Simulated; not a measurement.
# What GeF2 (model cell, started as rutile) distorts into, part 2 of 3

Wanted: the energy along a soft mode of GeF2 (model cell, started as rutile) and the structure at the end.

DFT PBE, scalar-relativistic, plane waves, PAW.

So far, highest frequency on the path or at a solved wavevector (cm⁻¹): step 2 (response at finite wavevector) 390. Also lowest frequency on the path (cm⁻¹): step 2 -216.

The structure was built from a prototype and need not be the compound's stable phase.

### 4. The mode frozen in, largest atomic shift 0.22 Å

The atoms are moved along the unstable eigenvector, the largest shift by 0.22 Å, with the cell fixed.

Input file input.yaml:

```yaml
crystal:
  lattice:
    - [-5.2390464767, 0.0, 0.0]
    - [0.0, -5.2390464767, -3.5488479333]
    - [0.0, -5.2390464767, 3.5488479333]
  atoms:
    - { symbol: Ge, position: [0.0, 0.5076277516, 0.4923722484] }
    - { symbol: Ge, position: [0.0, -0.0076277516, 0.0076277516] }
    - { symbol: Ge, position: [0.4900175393, 1.0027417651, 0.5027417651] }
    - { symbol: Ge, position: [0.5099824607, 0.4972582349, -0.0027417651] }
    - { symbol: F, position: [0.6969727705, 0.3636091842, 0.3333635863] }
    - { symbol: F, position: [0.6969727705, 0.8333635863, 0.8636091842] }
    - { symbol: F, position: [0.3030272295, 0.1363908158, 0.1666364137] }
    - { symbol: F, position: [0.3030272295, 0.6666364137, 0.6363908158] }
    - { symbol: F, position: [0.2254941472, 0.1361034675, 0.6361034675] }
    - { symbol: F, position: [0.1684513938, 0.666923762, 0.166923762] }
    - { symbol: F, position: [0.8315486062, 0.833076238, 0.333076238] }
    - { symbol: F, position: [0.7745058528, 0.3638965325, 0.8638965325] }
kpoints:
  mp_grid: { grid: [4, 4, 4] }
hamiltonian:
  xc: pbe
scf:
  occupations: { method: gaussian, width: 0.02 }
output:
  forces: true
  stress: true
  eigenvalues: true
```

Command:

```sh
> dft run input.yaml --threads 8 --pin off --max-ram 14336MiB --backend cpu --events-out ev --progress --plain --runs-dir out
```

Numbers of over 12 decimals in the logs are rounded to 6 here.

The log of the run:

```text
[...]
Crystal: 12 atoms, lattice volume = 194.815 Å³
Basis set: ecut = 420 eV, 3815 PW (Γ), exchange–correlation on 72×90×90 points (8 copies of the dense FFT grid, shifted against one another)
Bands: 68, of which v1, the nominal top of the filled ones, is band 56 counted from 1 (55 counted from 0)
Symmetry: 4 space group operations
[...]
k-points: 24 of 64
[...]
k-point 0: bands = [... 52 lower, 0.7099, 2.9910, 3.3025, 3.5102, 6.6782, 6.8947, 7.1908, 7.4498, ... 5 higher]
  k-point 1: bands = [... 52 lower, 0.7248, 2.6787, 3.2528, 3.4766, 7.0176, 7.2540, 7.5245, 7.7979, ... 5 higher]
  k-point 2: bands = [... 52 lower, 1.7123, 1.7964, 3.2996, 3.4245, 7.6375, 7.7640, 8.0616, 8.0975, ... 5 higher]
  k-point 23: bands = [... 52 lower, 1.8805, 2.4303, 3.0442, 3.2949, 6.8432, 7.0343, 7.1880, 7.4821, ... 5 higher]
[key lines of the parts left out:]
SCF converged after 8 iterations
Free energy (F): -23648.317846 eV
Fermi energy:    5.159790 eV
P = ⅓ Tr σ = 1.4430 GPa (14.430 kbar)
```

Wall time 2.3 s (8 threads of Arm Neoverse V2, shared host); peak memory 0.94 GiB.

This step gave:

```
pressure                         : 1.443 GPa
gap on the k-mesh                : 3.037 eV
energy from the undistorted cell : -26.53 meV/atom
```

The energy, extrapolated to zero smearing, is -26.53 meV/atom against the undistorted cell.

The run ends at a pressure of 1.44 GPa, with forces up to 0.46 eV/Å.

### 5. Energy along the mode, all amplitudes (two of the runs are shown above)

An imaginary frequency means negative curvature, so the energy should fall and then rise again as anharmonic terms take over.

This step gave:

| Property | Result |
| --- | --- |
| depth at the lowest point sampled | 26.53 meV/atom |
| largest atomic shift at that point | 0.22 Å |

Table of energy from the parent by largest atomic shift:

| largest atomic shift (Å) | energy from the parent (meV/atom) |
| --- | --- |
| 0.000 | 0 |
| 0.040 | -1.29 |
| 0.080 | -4.98 |
| 0.140 | -13.8 |
| 0.220 | -26.5 |
| 0.320 | -26.1 |
| 0.450 | 65.6 |

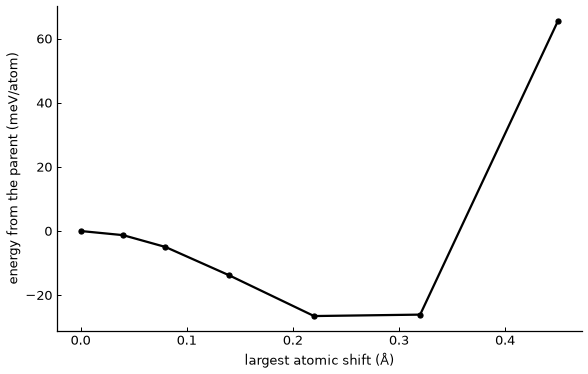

Energy from the parent against largest atomic shift.

Displacement at unit largest shift by atom:

| atom | x (Å) | y (Å) | z (Å) | size |
| --- | --- | --- | --- | --- |
| Ge1 | 0.000 | 0.000 | -0.246 | 0.246 |
| Ge2 | 0.000 | 0.000 | 0.246 | 0.246 |
| Ge3 | 0.238 | -0.131 | 0.000 | 0.272 |
| Ge4 | -0.238 | 0.131 | 0.000 | 0.272 |
| F5 | 0.000 | 0.000 | -0.488 | 0.488 |
| F6 | 0.000 | 0.000 | 0.488 | 0.488 |
| F7 | 0.000 | 0.000 | 0.488 | 0.488 |
| F8 | 0.000 | 0.000 | -0.488 | 0.488 |
| F9 | -0.679 | 0.734 | 0.000 | 1.000 |
| F10 | 0.679 | -0.734 | 0.000 | 1.000 |
| F11 | -0.679 | 0.734 | 0.000 | 1.000 |
| F12 | 0.679 | -0.734 | 0.000 | 1.000 |

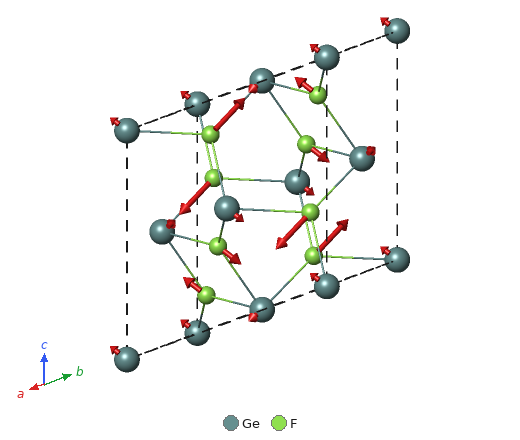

Displacement at unit largest shift as arrows, the longest 1.000 Å. Bonds to atoms that aren't drawn are left out. Some periodic images of atoms are drawn too.

The lowest of the steps tried is at 0.22 Å, 26.5 meV/atom below the parent; the bottom of the well need not coincide with a step.

### 6. Relaxation from the frozen mode

Starting from the lowest point found, all atoms and the cell are let go, so that strain and other modes of the same symmetry can join in.

Changes to input.yaml since step 4:

```diff
@@ -23,3 +23,3 @@
 scf:
-  occupations: { method: gaussian, width: 0.02 }
+  occupations: { method: fixed }
 output:
@@ -28 +28,10 @@
   eigenvalues: true
+  write_density: true
+  write_potential: true
+  elf: true
+  volumetric_format: npy
+relax:
+  adjacent_minimum: "off"
+  f_tol: 0.002
+  max_steps: 120
+  cell: { stress_tol: 0.03 }
```

The log of the run:

```text
[...]
Crystal: 12 atoms, lattice volume = 194.815 Å³
Basis set: ecut = 420 eV, 3815 PW (Γ), exchange–correlation on 72×90×90 points (8 copies of the dense FFT grid, shifted against one another)
Bands: 68, of which v1, the nominal top of the filled ones, is band 56 counted from 1 (55 counted from 0)
Symmetry: 4 space group operations
[...]
k-points: 24 of 64
[...]
SCF iter   1: F=—  HF=-23648.318249 eV  |F-HF|=—  |Δ(HF+E_count)|=         —  Δρ=2.88e-3  dr2=8.19e-3  ethr=1.77e-3  ⟨swp⟩=4.1  Hψ=5281  notcnv=0  defer=174
[...]
SCF iter   8: F=-23648.317846 eV  HF=-23648.317846 eV  |F-HF|=1.56e-9  |Δ(HF+E_count)|=   1.06e-9  Δρ=4.03e-6  dr2=2.46e-8  ethr=8.93e-11  ⟨swp⟩=12.7  Hψ=11321  notcnv=0
SCF 1 converged in 8 iterations: F = -23648.317846 eV  dr2 = 2.46e-8
[...]
relax step   1: F+E_penalty+E_count = -23648.31784634 eV  Δ(F+E_penalty+E_count) = +0.000e0 eV  max|allowed force component| = 4.641e-1 eV/Å  Δτ_max = 0.0000 Å  P = +1.443 GPa  Ω = 194.815 Å³  (8 SCF iters, dr2 threshold 1.00e-7 eV, accepted)
[... from here on, the SCF cycles and remarks between the steps are left out ...]
relax step   2: F+E_penalty+E_count = -23648.50943989 eV  Δ(F+E_penalty+E_count) = -1.916e-1 eV  max|allowed force component| = 5.451e-1 eV/Å  Δτ_max = 0.0679 Å  P = -1.032 GPa  Ω = 202.751 Å³  energy of the carried Pulay correction = -2.457e-2 eV  (8 SCF iters, dr2 threshold 1.20e-6 eV, accepted)
relax step   3: F+E_penalty+E_count = -23648.70048652 eV  Δ(F+E_penalty+E_count) = -1.910e-1 eV  max|allowed force component| = 8.960e-1 eV/Å  Δτ_max = 0.1413 Å  P = -2.433 GPa  Ω = 209.313 Å³  energy of the carried Pulay correction = -4.415e-2 eV  (7 SCF iters, dr2 threshold 1.20e-6 eV, accepted)
relax step   4: F+E_penalty+E_count = -23648.91462354 eV  Δ(F+E_penalty+E_count) = -2.141e-1 eV  max|allowed force component| = 6.686e-1 eV/Å  Δτ_max = 0.2000 Å  P = -0.137 GPa  Ω = 210.801 Å³  energy of the carried Pulay correction = -4.851e-2 eV  (8 SCF iters, dr2 threshold 1.20e-6 eV, accepted)
relax step   5: F+E_penalty+E_count = -23649.02908951 eV  Δ(F+E_penalty+E_count) = -1.145e-1 eV  max|allowed force component| = 3.275e-1 eV/Å  Δτ_max = 0.1919 Å  P = +0.153 GPa  Ω = 214.723 Å³  energy of the carried Pulay correction = -5.983e-2 eV  (8 SCF iters, dr2 threshold 1.20e-6 eV, accepted)
relax step   6: F+E_penalty+E_count = -23649.06321042 eV  Δ(F+E_penalty+E_count) = -3.412e-2 eV  max|allowed force component| = 1.071e-1 eV/Å  Δτ_max = 0.0489 Å  P = -0.074 GPa  Ω = 213.544 Å³  energy of the carried Pulay correction = -5.645e-2 eV  (7 SCF iters, dr2 threshold 1.20e-6 eV, accepted)
relax step   7: F+E_penalty+E_count = -23649.06111425 eV  Δ(F+E_penalty+E_count) = +2.096e-3 eV  max|allowed force component| = 1.433e-1 eV/Å  Δτ_max = 0.0447 Å  P = +0.022 GPa  Ω = 214.204 Å³  energy of the carried Pulay correction = -5.835e-2 eV  (7 SCF iters, dr2 threshold 7.17e-7 eV, rejected (line search))
relax step   8: F+E_penalty+E_count = -23649.07119259 eV  Δ(F+E_penalty+E_count) = -7.982e-3 eV  max|allowed force component| = 3.240e-2 eV/Å  Δτ_max = 0.0218 Å  P = +0.030 GPa  Ω = 213.692 Å³  energy of the carried Pulay correction = -5.688e-2 eV  (10 SCF iters, accepted)
relax step   9: F+E_penalty+E_count = -23649.06858126 eV  Δ(F+E_penalty+E_count) = +2.611e-3 eV  max|allowed force component| = 5.856e-2 eV/Å  Δτ_max = 0.0480 Å  P = -0.083 GPa  Ω = 215.250 Å³  energy of the carried Pulay correction = -6.134e-2 eV  (8 SCF iters, dr2 threshold 6.56e-8 eV, accepted)
relax step  10: F+E_penalty+E_count = -23649.07031571 eV  Δ(F+E_penalty+E_count) = -1.734e-3 eV  max|allowed force component| = 1.312e-2 eV/Å  Δτ_max = 0.0057 Å  P = +0.057 GPa  Ω = 214.873 Å³  energy of the carried Pulay correction = -6.026e-2 eV  (6 SCF iters, dr2 threshold 2.14e-7 eV, accepted)
relax step  11: F+E_penalty+E_count = -23649.06904264 eV  Δ(F+E_penalty+E_count) = +1.273e-3 eV  max|allowed force component| = 8.773e-3 eV/Å  Δτ_max = 0.0064 Å  P = -0.048 GPa  Ω = 215.342 Å³  energy of the carried Pulay correction = -6.160e-2 eV  (7 SCF iters, dr2 threshold 1.63e-8 eV, accepted)
relax step  12: F+E_penalty+E_count = -23649.06941082 eV  Δ(F+E_penalty+E_count) = -3.682e-4 eV  max|allowed force component| = 2.655e-3 eV/Å  Δτ_max = 0.0018 Å  P = -0.005 GPa  Ω = 215.234 Å³  energy of the carried Pulay correction = -6.129e-2 eV  (6 SCF iters, dr2 threshold 9.34e-9 eV, accepted)
relax step  13: F+E_penalty+E_count = -23649.06937219 eV  Δ(F+E_penalty+E_count) = +3.863e-5 eV  max|allowed force component| = 3.264e-3 eV/Å  Δτ_max = 0.0030 Å  P = +0.009 GPa  Ω = 215.259 Å³  energy of the carried Pulay correction = -6.137e-2 eV  (8 SCF iters, dr2 threshold 4.41e-10 eV, accepted)
relax step  14: F+E_penalty+E_count = -23649.06912548 eV  Δ(F+E_penalty+E_count) = +2.467e-4 eV  max|allowed force component| = 4.544e-3 eV/Å  Δτ_max = 0.0088 Å  P = +0.009 GPa  Ω = 215.361 Å³  energy of the carried Pulay correction = -6.165e-2 eV  (8 SCF iters, dr2 threshold 6.66e-10 eV, accepted)
[...]
relax step  61: F+E_penalty+E_count = -23649.35132458 eV  Δ(F+E_penalty+E_count) = +2.308e-4 eV  max|allowed force component| = 6.652e-3 eV/Å  Δτ_max = 0.0049 Å  P = +0.003 GPa  Ω = 245.730 Å³  energy of the carried Pulay correction = -1.507e-3 eV  (9 SCF iters, rejected (line search))
relax step  62: F+E_penalty+E_count = -23649.35130510 eV  Δ(F+E_penalty+E_count) = +2.503e-4 eV  max|allowed force component| = 1.526e-3 eV/Å  Δτ_max = 0.0018 Å  P = +0.002 GPa  Ω = 245.746 Å³  energy of the carried Pulay correction = -1.550e-3 eV  (9 SCF iters, accepted)
relax step  63: F+E_penalty+E_count = -23649.35308423 eV  Δ(F+E_penalty+E_count) = -1.779e-3 eV  max|allowed force component| = 1.591e-3 eV/Å  Δτ_max = 0.0000 Å  P = +0.007 GPa  Ω = 245.746 Å³  stress off target by 4.33e-2 GPa  SCF on the basis re-selected at this cell (its energy is not comparable with the rows above)  (8 SCF iters)
relax step  64: F+E_penalty+E_count = -23649.35219466 eV  Δ(F+E_penalty+E_count) = +8.896e-4 eV  max|allowed force component| = 1.968e-3 eV/Å  Δτ_max = 0.0073 Å  P = -0.007 GPa  Ω = 246.193 Å³  energy of the carried Pulay correction = -1.118e-3 eV  (8 SCF iters, dr2 threshold 4.69e-9 eV, accepted)
relax step  65: F+E_penalty+E_count = -23649.35347275 eV  Δ(F+E_penalty+E_count) = -1.278e-3 eV  max|allowed force component| = 1.918e-3 eV/Å  Δτ_max = 0.0000 Å  P = +0.003 GPa  Ω = 246.193 Å³  stress off target by 3.56e-2 GPa  SCF on the basis re-selected at this cell (its energy is not comparable with the rows above)  (7 SCF iters)
relax step  66: F+E_penalty+E_count = -23649.35270782 eV  Δ(F+E_penalty+E_count) = +7.649e-4 eV  max|allowed force component| = 1.674e-3 eV/Å  Δτ_max = 0.0074 Å  P = +0.003 GPa  Ω = 246.565 Å³  energy of the carried Pulay correction = -9.529e-4 eV  (8 SCF iters, dr2 threshold 3.18e-9 eV, accepted)
relax step  67: F+E_penalty+E_count = -23649.35374454 eV  Δ(F+E_penalty+E_count) = -1.037e-3 eV  max|allowed force component| = 1.502e-3 eV/Å  Δτ_max = 0.0000 Å  P = +0.008 GPa  Ω = 246.565 Å³  stress off target by 3.59e-2 GPa  SCF on the basis re-selected at this cell (its energy is not comparable with the rows above)  (7 SCF iters)
relax step  68: F+E_penalty+E_count = -23649.35274228 eV  Δ(F+E_penalty+E_count) = +1.002e-3 eV  max|allowed force component| = 1.322e-3 eV/Å  Δτ_max = 0.0067 Å  P = -0.004 GPa  Ω = 247.005 Å³  energy of the carried Pulay correction = -1.125e-3 eV  (8 SCF iters, dr2 threshold 3.22e-9 eV, accepted)
relax step  69: F+E_penalty+E_count = -23649.35413530 eV  Δ(F+E_penalty+E_count) = -1.393e-3 eV  max|allowed force component| = 1.297e-3 eV/Å  Δτ_max = 0.0000 Å  P = +0.006 GPa  Ω = 247.005 Å³  stress off target by 3.07e-2 GPa  SCF on the basis re-selected at this cell (its energy is not comparable with the rows above)  (8 SCF iters)
relax step  70: F+E_penalty+E_count = -23649.35336297 eV  Δ(F+E_penalty+E_count) = +7.723e-4 eV  max|allowed force component| = 1.711e-3 eV/Å  Δτ_max = 0.0058 Å  P = +0.005 GPa  Ω = 247.347 Å³  energy of the carried Pulay correction = -8.668e-4 eV  (8 SCF iters, dr2 threshold 2.35e-9 eV, accepted)
relax step  71: F+E_penalty+E_count = -23649.35437640 eV  Δ(F+E_penalty+E_count) = -1.013e-3 eV  max|allowed force component| = 1.791e-3 eV/Å  Δτ_max = 0.0000 Å  P = +0.009 GPa  Ω = 247.347 Å³  stress off target by 2.91e-2 GPa  SCF on the basis re-selected at this cell (its energy is not comparable with the rows above)  (8 SCF iters)
[...]
SCF converged after 8 iterations
Free energy (F): -23649.354376 eV
[...]
Internal energy: -23649.354376 eV  (E = F + TS)
E sigma→0 (E₀):  -23649.354376 eV
Fermi energy:    0.985674 eV
[...]
--- Forces (eV/Å), atoms counted from 1 ---
  atom   1  Ge     0.00000000     0.00000000    -0.00014108
  atom   2  Ge     0.00000000     0.00000000     0.00014108
  atom   3  Ge    -0.00068389     0.00179098     0.00000000
  atom   4  Ge     0.00068389    -0.00179098     0.00000000
  atom   5  F      0.00011278     0.00044311    -0.00024211
  atom   6  F      0.00011278     0.00044311     0.00024211
  atom   7  F     -0.00011278    -0.00044311     0.00024211
  atom   8  F     -0.00011278    -0.00044311    -0.00024211
  atom   9  F      0.00066886    -0.00090632     0.00000000
  atom  10  F     -0.00146448    -0.00089247     0.00000000
  atom  11  F      0.00146448     0.00089247     0.00000000
  atom  12  F     -0.00066886     0.00090632     0.00000000
  max |Σ_I F_I| component: 4.34e-19 eV/Å
--- Stress (GPa, compression-positive) ---
        0.029010      -0.001525       0.000000
       -0.001525       0.003991       0.000000
        0.000000       0.000000      -0.006508
  P = ⅓ Tr σ = 0.0088 GPa (0.088 kbar)
--- Band table (eV; the first three rows and the last of 24) ---
  k-point 0: bands = [... 52 lower, -1.4408, 0.0062, 0.4769, 0.9857, 4.6121, 5.0193, 5.8228, 5.8673, ... 8 higher]
  k-point 1: bands = [... 52 lower, -1.3164, -0.0971, 0.4534, 0.9274, 4.7679, 5.2529, 5.8357, 6.1293, ... 8 higher]
  k-point 2: bands = [... 52 lower, -0.9063, -0.4204, 0.5343, 0.8310, 4.9510, 5.5335, 5.9986, 6.0056, ... 8 higher]
  k-point 23: bands = [... 52 lower, -0.8270, 0.2740, 0.4159, 0.5099, 4.5250, 4.9545, 5.5467, 5.9691, ... 8 higher]
--- Relaxed structure (58 steps of the walk, 52 accepted, 13 SCFs on fresh bases) ---
  F+E_penalty+E_count = -23649.35437640 eV   max|allowed force component| = 1.791e-3 eV/Å   (the final SCF, on the basis selected at the relaxed cell)
  cell:  # Å, volume = 247.3472 Å³
    - [-6.316704, 0.403623, 0]
    - [0.403623, -5.053442, -3.894228]
    - [0.403623, -5.053442, 3.894228]
  atoms:
    - { symbol: Ge, position: [0.0, 0.544662, 0.455338] }
    - { symbol: Ge, position: [4.531804330640932e-19, -0.044662, 0.044662] }
    - { symbol: Ge, position: [0.422701, 1.022997, 0.522997] }
    - { symbol: Ge, position: [0.577299, 0.477003, -0.022997] }
    - { symbol: F, position: [0.742917, 0.407779, 0.259974] }
    - { symbol: F, position: [0.742917, 0.759974, 0.907779] }
    - { symbol: F, position: [0.257083, 0.092221, 0.240026] }
    - { symbol: F, position: [0.257083, 0.740026, 0.592221] }
    - { symbol: F, position: [0.238401, 0.148446, 0.648446] }
    - { symbol: F, position: [0.135665, 0.671748, 0.171748] }
    - { symbol: F, position: [0.864335, 0.828252, 0.328252] }
    - { symbol: F, position: [0.761599, 0.351554, 0.851554] }
```

Run time: 4.6 min. Hardware: 8 threads; peak memory 1.2 GiB; 35 min of CPU time.

(Part 2 of 3 ends here.)

[Logs are printed without paths, hosts, clocks, repeated set-up lines and the standing remarks that a program may print on its own settings, such as how far it seeks lower states.]

[Hosts, paths, dates, database ids (printed as entryN), source tags and the programs' standing remarks are cut or masked in the printed files.]
